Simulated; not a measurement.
The input:

```
crystal:
  lattice:
    - [-3.0794211285, 3.0794211285, 3.9265095875]
    - [3.0794211285, -3.0794211285, 3.9265095875]
    - [3.0794211285, 3.0794211285, -3.9265095875]
  atoms:
    - { symbol: Na, position: [0.75, 0.25, 0.5] }
    - { symbol: Na, position: [0.5, 0.5, 0.0] }
    - { symbol: Na, position: [0.25, 0.75, 0.5] }
    - { symbol: Ga, position: [0.0, 0.0, 0.0] }
    - { symbol: F, position: [0.0, 0.6966223487, 0.6966223487] }
    - { symbol: F, position: [0.6966223487, 0.0, 0.6966223487] }
    - { symbol: F, position: [0.3033776513, 0.0, 0.3033776513] }
    - { symbol: F, position: [0.0, 0.3033776513, 0.3033776513] }
    - { symbol: F, position: [0.2419809357, 0.2419809357, 0.0] }
    - { symbol: F, position: [0.7580190643, 0.7580190643, 0.0] }
kpoints:
  mp_grid: { grid: [6, 6, 6] }
  band_path:
    path:
      - [0.0, 0.0, 0.0]
      - [0.0, 0.0, 0.5]
      - [0.25, 0.25, 0.25]
      - [0.0, 0.5, 0.0]
      - [0.5, 0.5, -0.5]
      - [0.4037676066, 0.5962323934, -0.4037676066]
      - [-0.4037676066, 0.4037676066, 0.4037676066]
      - [-0.3075352133, 0.3075352133, 0.5]
      - [0.5, 0.5, -0.3075352133]
    npoints: 1
hamiltonian:
  xc: r2scan
  dispersion: rvv10
scf:
  occupations: { method: fermi_dirac, width: 0.03 }
  n_extra_bands: 6
output:
  forces: true
  stress: true
  eigenvalues: true
  write_density: true
  write_potential: true
  elf: true
  volumetric_format: npy
```

Run as:
```bash
dft run input.yaml --threads 4 --pin off --max-ram 4608MiB --backend cpu --events-out ev --progress --plain --runs-dir out
```

Predict the main features of the density of states.

There is a gap; over the k points computed it is 5.52 eV (indirect; the smallest direct gap is 5.80 eV). The upper group of valence states starts about 3.4 eV under the valence-band top, with a gap beneath it; it holds about 34 electrons a cell.

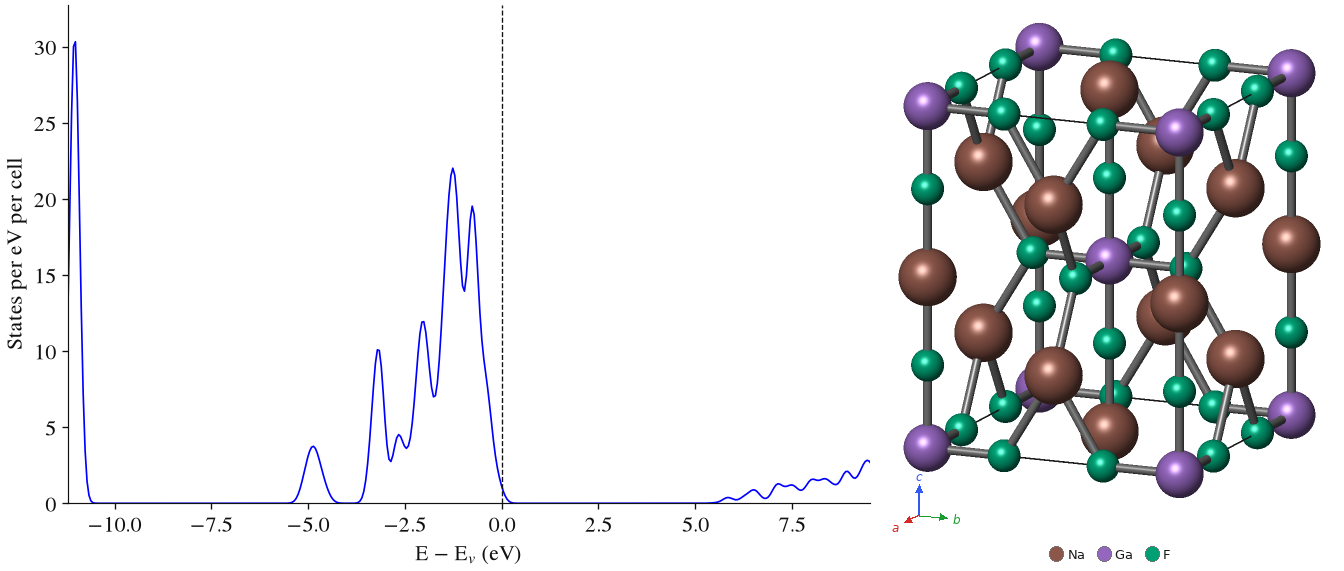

Density of states, beside the structure. Energies are counted from the top of the valence band. The curve is built from the levels of the k mesh with Gaussians 0.3 eV wide, which also blur the band edges.

Run time: the r2SCAN+rVV10 single point behind this (10 atoms in its input) took 13 s (wall time) on 4 threads of Arm Neoverse V1, with a peak memory of 1.1 GiB. The host was shared with other jobs. The program was a development build.
